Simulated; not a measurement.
# MoS2 sheet: levels of theory, part 2 of 2

The task, for MoS2 sheet: compare levels of theory; the runs are relaxing the atoms and single point.

DFT PBE, scalar-relativistic, plane waves, PAW, and further levels as typed in the inputs.

## Step 5: Single point: r2SCAN with spin-orbit coupling

It takes the final geometry of step 2.

File input.yaml:

```yaml
crystal:
  lattice:
    - [3.16, 0.0, 0.0]
    - [-1.58, 2.736640276, 0.0]
    - [0.0, 0.0, 30.0600000012]
  atoms:
    - { symbol: S, position: [0.6666666667, 0.3333333333, 0.2992033344] }
    - { symbol: Mo, position: [0.3333333333, 0.6666666667, 0.3514637392] }
    - { symbol: S, position: [0.6666666667, 0.3333333333, 0.4037241439] }
  periodic: [true, true, false]
scf:
  occupations: { method: gaussian, width: 0.01 }
  n_extra_bands: 8
output:
  eigenvalues: true
  eigenstates:
    kpoints:
      - [0.0, 0.0, 0.0]
      - [0.016667, 0.016667, 0.0]
      - [0.033333, 0.033333, 0.0]
      - [0.05, 0.05, 0.0]
      - [0.066667, 0.066667, 0.0]
      - [0.1, 0.1, 0.0]
      - [0.133333, 0.133333, 0.0]
      - [0.166667, 0.166667, 0.0]
      - [0.2, 0.2, 0.0]
      - [0.233333, 0.233333, 0.0]
      - [0.25, 0.25, 0.0]
      - [0.266667, 0.266667, 0.0]
      - [0.283333, 0.283333, 0.0]
      - [0.3, 0.3, 0.0]
      - [0.316667, 0.316667, 0.0]
      - [0.333333, 0.333333, 0.0]
      - [0.35, 0.35, 0.0]
      - [0.366667, 0.366667, 0.0]
      - [0.383333, 0.383333, 0.0]
      - [0.4, 0.4, 0.0]
      - [0.025, 0.0, 0.0]
      - [0.05, 0.0, 0.0]
      - [0.075, 0.0, 0.0]
      - [0.1, 0.0, 0.0]
      - [0.5, 0.0, 0.0]
    top_band: c8
    e_range: [-2.5, 3]
  write_density: true
  write_potential: true
  elf: true
  volumetric_format: npy
kpoints:
  mp_grid: { grid: [12, 12, 1] }
hamiltonian:
  xc: r2scan
  pseudopotentials: { kind: paw_fr }
magnetization:
  noncollinear: true
  spin_orbit: true
```

On the command line:

```bash
dft run input.yaml --threads 8 --pin off --max-ram 32768MiB --backend cpu --events-out ev --progress --plain --runs-dir out
```

The log of the run:

```text
Warning: RAYON_NUM_THREADS=8 ignored (pool sized by the plan → 8); use --threads N
scf.n_extra_bands = 8 over 26 filled bands (N_el = 26.0): the run solves 34 bands
Engine: dft, aarch64-unknown-linux-gnu
Pseudopotentials: kind: paw_fr
Pseudopotential: S, paw_fr, valence charge 6, recommended cutoff 500 eV (meta_gga), S.paw#standard-fr
Pseudopotential: Mo, paw_fr, valence charge 14, recommended cutoff 500 eV (meta_gga), Mo.paw#standard-fr
Functional definition: r2SCAN
  parameter k0 = 0.174
  parameter k1 = 0.065
  parameter a1 = 4.9479
  exchange = r2scan_x(k0 = k0, k1 = k1, a1 = a1)
  correlation = r2scan_c
non-collinear run that drives no moment, with spin-orbit: no starting moment large enough to seed its density (crystal.atoms[].spin), no starting occupations that ask for one, no magnetisation constraint and no magnetic field, so the semilocal B_xc is pinned to zero
Crystal: 3 atoms, lattice volume = 259.952 Å³
Basis set: ecut = 500 eV, 6529 PW (Γ), exchange–correlation on 96×96×900 points (64 copies of the dense FFT grid, shifted against one another)
Bands: 34, of which v1, the nominal top of the filled ones, is band 26 counted from 1 (25 counted from 0)
Symmetry: 12 space group operations + 12 with time reversal
Magnetic group: BNS 187.210 (UNI 1440), of the structure as read, at distance tolerance 6.4e-5 Å
k-points: 19 of 144 (time reversal used)
Projection manifold: j_resolved (fully-relativistic pseudo-atomic orbitals)
Non-local potential: S, projectors of the file, l = 0: 2, l = 1: 4, l = 2: 4
Non-local potential: Mo, projectors of the file, l = 0: 3, l = 1: 4, l = 2: 4, l = 3: 2
PAW form: soft (Blöchl's): semilocal exchange-correlation on the pseudo side does not see the compensation charge
PAW frozen core: S, regenerated for the run's functional (the file was generated under x = pbe(κ = 0.804, μ = 0.2195149727645171), c = pbe(β = 0.06672455060314922))
PAW frozen core: Mo, regenerated for the run's functional (the file was generated under x = pbe(κ = 0.804, μ = 0.2195149727645171), c = pbe(β = 0.06672455060314922))
PAW one-centre angular grid: S, 302 points (default); XC on 160 Gauss nodes
PAW one-centre angular grid: Mo, 590 points (default); XC on 224 Gauss nodes
Initial density: superposition of atomic densities (neutral atoms: chi_scale 0, normalization atom)
Initial wavefunctions: pseudopotential atomic-orbital guess
Functional: x = r2scan, c = r2scan; τ floored in thin density (d = 2e-4 eV/Å³)
SCF iter   1: F=—  HF=-6777.051889 eV  |F-HF|=—  |Δ(HF+E_count)|=         —  Δρ=4.06e-2  dr2=6.69e0  dr2_τ=8.70e-2  dr2_m=0.00e0 (ungated)  ethr=3.10e-3  |M|=0.00e0 ∫|m|=0.00e0 μB  |m|>n=0.0e0 m-floor=0.0e0 τ_xc=0.0e0  β_m=0.30  ⟨swp⟩=20.4  Hψ=6175  notcnv=0
preconditioner: auto → none  [insulator: Δε(μ)=1.720 eV  Ē_g=9.363 eV  σ=0.010 eV  W_gap=1.00  n_scr=16 (ndim 8)  ℏωp=9.8 eV  f_vac=0.759  D(μ)=0.00/eV (n_scr^D=0)  ε∞_Penn≈2.1]
SCF iter   2: F=—  HF=-6776.223537 eV  |F-HF|=—  |Δ(HF+E_count)|=   8.28e-1  Δρ=1.90e-2  dr2=3.16e0  dr2_τ=1.27e-1  dr2_m=0.00e0 (ungated)  ethr=3.10e-3  |M|=0.00e0 ∫|m|=0.00e0 μB  |m|>n=0.0e0 m-floor=0.0e0 τ_xc=0.0e0  β_m=0.26  ⟨swp⟩=4.9  Hψ=1892  notcnv=0  defer=54
SCF iter   3: F=—  HF=-6775.807668 eV  |F-HF|=—  |Δ(HF+E_count)|=   4.16e-1  Δρ=1.33e-2  dr2=4.00e-1  dr2_τ=3.30e-3  dr2_m=0.00e0 (ungated)  ethr=3.10e-3  |M|=0.00e0 ∫|m|=0.00e0 μB  |m|>n=0.0e0 m-floor=0.0e0 τ_xc=0.0e0  β_m=0.32  ⟨swp⟩=4.5  Hψ=1575  notcnv=0  defer=46
SCF iter   4: F=—  HF=-6775.778087 eV  |F-HF|=—  |Δ(HF+E_count)|=   2.96e-2  Δρ=5.50e-3  dr2=3.74e-2  dr2_τ=7.67e-4  dr2_m=0.00e0 (ungated)  ethr=1.54e-3  |M|=0.00e0 ∫|m|=0.00e0 μB  |m|>n=0.0e0 m-floor=0.0e0 τ_xc=0.0e0  β_m=0.49  ⟨swp⟩=2.5  Hψ=1084  notcnv=0  defer=46
SCF iter   5: F=—  HF=-6775.786754 eV  |F-HF|=—  |Δ(HF+E_count)|=   8.67e-3  Δρ=1.67e-3  dr2=5.38e-3  dr2_τ=1.20e-4  dr2_m=0.00e0 (ungated)  ethr=1.44e-4  |M|=0.00e0 ∫|m|=0.00e0 μB  |m|>n=0.0e0 m-floor=0.0e0 τ_xc=0.0e0  β_m=0.47  ⟨swp⟩=3.5  Hψ=1472  notcnv=0  defer=46
SCF iter   6: F=—  HF=-6775.787332 eV  |F-HF|=—  |Δ(HF+E_count)|=   5.78e-4  Δρ=4.84e-4  dr2=4.10e-4  dr2_τ=7.58e-6  dr2_m=0.00e0 (ungated)  ethr=2.07e-5  |M|=0.00e0 ∫|m|=0.00e0 μB  |m|>n=0.0e0 m-floor=0.0e0 τ_xc=0.0e0  β_m=0.74  ⟨swp⟩=3.6  Hψ=1412  notcnv=0  defer=46
SCF iter   7: F=—  HF=-6775.787384 eV  |F-HF|=—  |Δ(HF+E_count)|=   5.19e-5  Δρ=1.64e-4  dr2=7.88e-5  dr2_τ=3.30e-6  dr2_m=0.00e0 (ungated)  ethr=1.58e-6  |M|=0.00e0 ∫|m|=0.00e0 μB  |m|>n=0.0e0 m-floor=0.0e0 τ_xc=0.0e0  β_m=0.71  ⟨swp⟩=3.4  Hψ=1478  notcnv=0  defer=46
SCF iter   8: F=—  HF=-6775.787275 eV  |F-HF|=—  |Δ(HF+E_count)|=   1.08e-4  Δρ=1.97e-5  dr2=6.68e-7  dr2_τ=4.59e-8  dr2_m=0.00e0 (ungated)  ethr=3.03e-7  |M|=0.00e0 ∫|m|=0.00e0 μB  |m|>n=0.0e0 m-floor=0.0e0 τ_xc=0.0e0  β_m=0.74  ⟨swp⟩=3.3  Hψ=1445  notcnv=0  defer=46
SCF iter   9: F=—  HF=-6775.787275 eV  |F-HF|=—  |Δ(HF+E_count)|=   9.77e-8  Δρ=5.41e-6  dr2=1.18e-7  dr2_τ=3.09e-9  dr2_m=0.00e0 (ungated)  ethr=3.85e-10  |M|=0.00e0 ∫|m|=0.00e0 μB  |m|>n=0.0e0 m-floor=0.0e0 τ_xc=0.0e0  β_m=0.73  ⟨swp⟩=16.8  Hψ=3477  notcnv=0
SCF iter  10: F=-6775.787275 eV  HF=-6775.787275 eV  |F-HF|=4.62e-9  |Δ(HF+E_count)|=   1.18e-8  Δρ=1.39e-6  dr2=6.84e-9  dr2_τ=3.08e-11  dr2_m=0.00e0 (ungated)  ethr=3.85e-10  |M|=0.00e0 ∫|m|=0.00e0 μB  |m|>n=0.0e0 m-floor=0.0e0 τ_xc=0.0e0  ⟨swp⟩=2.2  Hψ=1222  notcnv=0
SCF 1 converged in 10 iterations: F = -6775.787275 eV  dr2 = 6.84e-9
NSCF: frozen V_eff on 25 k-points
WARN: The output density's exchange-correlation potential varies sharply where the density is thin. Do not read a vacuum level from v_tot or v_xc, or from such a field of the output density. On a cell that repeats whose density bears no net charge and no dipole along the vacuum's axis use v_es (v_loc + v_h of the components); under efield.dipole_correction with no amplitude use v_es + v_field, which holds any external_charges[].barrier, or the levels of the report's work_function block, which leave it out; under a non-zero efield.amplitude the vacuum is tilted and has no level; on a cell that repeats and bears such a dipole with no correction it is tilted too, and efield.dipole_correction with no amplitude gives each side of its ramp a level where efield: is served; in a cell that repeats whose density bears a net charge (total_charge, or a fill off its count) it is curved and has none; of a slab under crystal.periodic whose density bears no net charge use v_es, which has a level on each side, short of where the two are joined; of another it falls or rises all the way out and has none; of a slab beside external_charges read slab_vacuum_level instead, which it has where they leave it neutral. The grid or the basis barely resolves most such structure, and the values can differ between equally converged runs; as a rule a tighter scf.convergence.dr2_threshold does not remove it. Where the density itself ripples (under the LDA too) a higher basis.ecutwfc lessens it. The files hold the spikes' plane waves up to the density's cutoff. Files: v_tot_of_output_density and the like, and their columns of v_z.tsv (output.write_potential); v_xc_of_output_density and the like, and their columns of v_comp_z.tsv (output.write_potential_components). Measured: with its Gaussian average of σ = 0.25 Å subtracted twice, the exchange-correlation potential is over 0.1 eV at 2202 of the grid points where the equally averaged density (valence and model cores) is under 1e-3 e/Å³, and 0.275 eV at the most among them, at an averaged density of 8.3e-4 e/Å³. The input density's (outcome.potential() and, of a run that writes arrays, v_tot and v_xc) is over 0.1 eV, so measured, at 4630 points of its own thin density, 0.823 eV at the most. See output.write_potential in the manual, Limitations
SCF converged after 10 iterations
Magnetization: |M| = 0.0000 μB,  M = (+0.0000, +0.0000, +0.0000) μB
Absolute magnetization: 0.0000 μB (∫|m|)
  site 0: m = (+0.0000, +0.0000, +0.0000) μB, |m| = 0.0000 μB  (R = 0.99 Å)
  site 1: m = (+0.0000, +0.0000, +0.0000) μB, |m| = 0.0000 μB  (R = 0.99 Å)
  site 2: m = (+0.0000, +0.0000, +0.0000) μB, |m| = 0.0000 μB  (R = 0.99 Å)
Free energy (F): -6775.787275 eV
Harris-Foulkes:  -6775.787275 eV  (|F-HF|=4.62e-9)
Internal energy: -6775.787275 eV  (E = F + TS)
E sigma→0 (E₀):  -6775.787275 eV
Fermi energy:    -5.163854 eV
--- Per-component energies (eV) ---
  E_band       = -597.035213
  E_kinetic    = 654.358702
  E_local      = -44797.035622  (includes V_loc(G=0)·N_el)
  E_nonlocal   = 197.984811
  E_hartree    = 21960.778809
  E_xc         = -362.372031
  E_vxc        = -445.923193  (∫ρ·V_xc dr)
  E_paw        = -4429.251282  (= ΣΔE_a)
  E_vpaw       = -153.969370  (= ΣTr[D̂ρ^β])
  E_aug_tail   = 0.000010  (compensation charges beyond the density's cutoff)
  E_vtau       = 25.987202  (kinetic-family band-sum trace: ∫τ·v_τ [+ j·A + Jᵃ·Aᵃ] dr)
  E_ewald      = 20000.189668
  E_core_change = -0.440339  (= ΣΔE_core)
  E_smearing   = -0.000000  (= −TS)
  E_closure    = 0.000000  (closes the sum)
  Σ components = -6775.787275   (vs F -6775.787275, Δ=0.00e0)
--- Band table (eV; the first three rows and the last of 19) ---
  k-point 0: bands = ["-68.9245", "-68.9245", "-43.8848", "-43.8848", "-41.4908", "-41.4908", "-41.3204", "-41.3204", "-20.9479", "-20.9479", "-19.5905", "-19.5905", "-12.0153", "-12.0153", "-8.8618", "-8.8618", "-8.7956", "-8.7956", "-8.0966", "-8.0966", "-7.7190", "-7.7190", "-7.6343", "-7.6343", "-6.1917", "-6.1917", "-3.1742", "-3.1742", "-3.0968", "-3.0968", "-2.9154", "-2.9154", "-2.9137", "-2.9137"]
  k-point 1: bands = ["-68.9215", "-68.9215", "-43.8925", "-43.8925", "-41.4942", "-41.4942", "-41.3393", "-41.3393", "-20.8382", "-20.8382", "-19.5453", "-19.5453", "-11.8904", "-11.8904", "-9.0702", "-9.0702", "-8.7159", "-8.7159", "-8.5597", "-8.5597", "-7.8505", "-7.8505", "-7.3833", "-7.3833", "-6.2405", "-6.2405", "-3.2675", "-3.2675", "-3.1976", "-3.1976", "-3.0447", "-3.0447", "-2.9314", "-2.9314"]
  k-point 2: bands = ["-68.9133", "-68.9133", "-43.9141", "-43.9141", "-41.5077", "-41.5077", "-41.3854", "-41.3854", "-20.5261", "-20.5261", "-19.4169", "-19.4169", "-11.5765", "-11.5765", "-9.6186", "-9.6186", "-9.2324", "-9.2324", "-8.4035", "-8.4035", "-8.2551", "-8.2551", "-7.3108", "-7.3108", "-6.4679", "-6.4679", "-3.6749", "-3.6749", "-3.3317", "-3.3317", "-3.2704", "-3.2704", "-2.5156", "-2.5156"]
  k-point 18: bands = ["-68.8737", "-68.8737", "-44.0359", "-44.0098", "-41.6637", "-41.6109", "-41.5345", "-41.5179", "-18.6804", "-18.6226", "-18.6185", "-18.6162", "-11.8020", "-11.7955", "-10.9786", "-10.9434", "-10.4103", "-10.3521", "-9.8498", "-9.8316", "-9.2045", "-9.1551", "-8.4873", "-8.4642", "-6.2096", "-6.0604", "-4.2673", "-4.2646", "-2.9168", "-2.8832", "-2.4108", "-2.2622", "-0.9017", "-0.8149"]
  the weakly bound empty levels are not read free of the cell's end (spinor_tau)
```

It took 36 s on 8 threads of Arm Neoverse V2, shared host; peak memory 2.5 GiB.

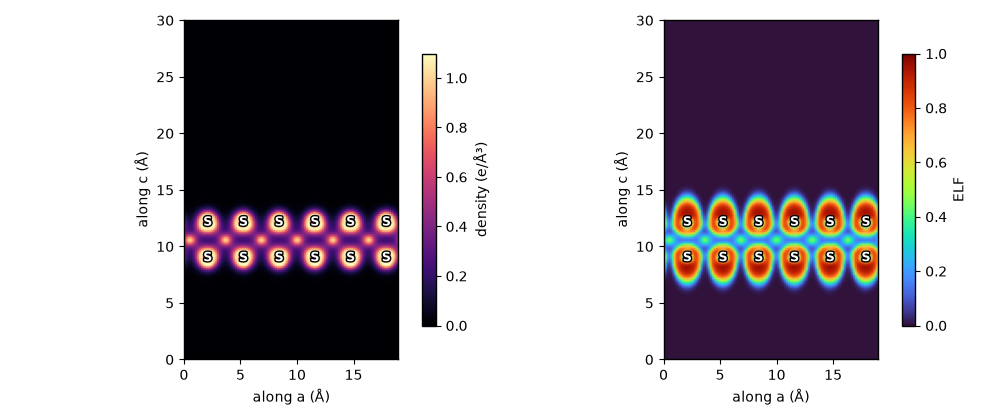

Density (left) and ELF (right) in a lattice plane of the grid's cell (edges 3.16 and 30.06 Å, at 0.333 of the third edge), which holds S. Only atoms in the plane are labelled; the density scale stops at 1.10 e/Å³. Both are smooth fields of the valence electrons: close to the nuclei they are not physical.

Maxima of ELF outside the ion cores: 0.95 beside S, off the lines to its neighbours, 0.8 Å from S; 0.87 on the S–Mo line, 0.8 Å from S; 0.49 between the atoms, 1.8 Å from Mo.

## Step 6: Single point: HSE06 with spin-orbit coupling, mesh 6×6×1

It takes the final geometry of step 2.

Changes to input.yaml since step 5:

```diff
@@ -44,10 +44,6 @@
     e_range: [-2.5, 3]
-  write_density: true
-  write_potential: true
-  elf: true
-  volumetric_format: npy
 kpoints:
-  mp_grid: { grid: [12, 12, 1] }
+  mp_grid: { grid: [6, 6, 1] }
 hamiltonian:
-  xc: r2scan
+  xc: hse06
   pseudopotentials: { kind: paw_fr }
```

On the command line:

```bash
dft run input.yaml --threads 8 --pin off --max-ram 32768MiB --backend cpu --events-out ev --progress --plain --runs-dir out
```

The log of the run, cut to the lines that bear on the results:

```text
Warning: RAYON_NUM_THREADS=8 ignored (pool sized by the plan → 8); use --threads N
scf.n_extra_bands = 8 over 26 filled bands (N_el = 26.0): the run solves 34 bands
[...]
Pseudopotentials: kind: paw_fr
Pseudopotential: S, paw_fr, valence charge 6, recommended cutoff 420 eV (normal), S.paw#standard-fr
Pseudopotential: Mo, paw_fr, valence charge 14, recommended cutoff 420 eV (normal), Mo.paw#standard-fr
Functional definition: HSE06
[...]
non-collinear run that drives no moment, with spin-orbit: no starting moment large enough to seed its density (crystal.atoms[].spin), no starting occupations that ask for one, no magnetisation constraint and no magnetic field, so the semilocal B_xc is pinned to zero
Crystal: 3 atoms, lattice volume = 259.952 Å³
Basis set: ecut = 420 eV, 5009 PW (Γ)
Bands: 34, of which v1, the nominal top of the filled ones, is band 26 counted from 1 (25 counted from 0)
[...]
SCF iter   5: F=-6764.734954 eV  HF=-6764.734954 eV  |F-HF|=2.30e-9  |Δ(HF+E_count)|=   2.21e-8  Δρ=8.33e-7  dr2=4.27e-8  dr2_m=0.00e0 (ungated)  ethr=1.06e-11  |M|=0.00e0 ∫|m|=0.00e0 μB  |m|>n=0.0e0 m-floor=0.0e0 τ_xc=0.0e0  ⟨swp⟩=4.0  Hψ=1074  notcnv=0
[...]
hybrid outer 2: dexx = +2.972e-7 eV, tail = 9.17e-8 eV, Δε = 1.52e-3 eV (about 1.37e-4 eV left of the loop's levels)
NSCF: frozen V_eff on 25 k-points
hybrid SCF converged: 2 outer / 11 inner (+7 warm-up), last move |dexx| = 2.97e-7 eV, tail = 9.17e-8 eV
Magnetization: |M| = 0.0000 μB,  M = (+0.0000, +0.0000, +0.0000) μB
Absolute magnetization: 0.0000 μB (∫|m|)
  site 0: m = (+0.0000, +0.0000, +0.0000) μB, |m| = 0.0000 μB  (R = 0.99 Å)
  site 1: m = (+0.0000, +0.0000, +0.0000) μB, |m| = 0.0000 μB  (R = 0.99 Å)
  site 2: m = (+0.0000, +0.0000, +0.0000) μB, |m| = 0.0000 μB  (R = 0.99 Å)
Free energy (F): -6764.734954 eV
Frozen-core exchange: fock
[...]
E sigma→0 (E₀):  -6764.734954 eV
Fermi energy:    -5.183683 eV
[...]
--- Band table (eV; the first three rows and the last of 7) ---
[...]
  the weakly bound empty levels are not read free of the cell's end (exact_exchange)
```

It took 7.8 min on 8 threads of Arm Neoverse V2, shared host; peak memory 8.2 GiB.

## Step 7: Results

What follows sums up all 2 parts.

```
step                            level   k mesh  energy (eV)  gap on the mesh (eV)     time
   2                              PBE  12×12×1    -6762.811                  1.76    4.2 s
   3     PBE with spin-orbit coupling  12×12×1    -6763.989                  1.69     18 s
   4     LDA with spin-orbit coupling  12×12×1    -6585.880                  1.68     18 s
   5  r2SCAN with spin-orbit coupling  12×12×1    -6775.787                  1.79     36 s
   6   HSE06 with spin-orbit coupling    6×6×1    -6764.735                  2.14  7.8 min
```

Totals of different systems or levels have different zeros; only balanced differences at one level mean anything.

What this shows: The rows set the runs side by side; convergence of the settings was not tested in this session.
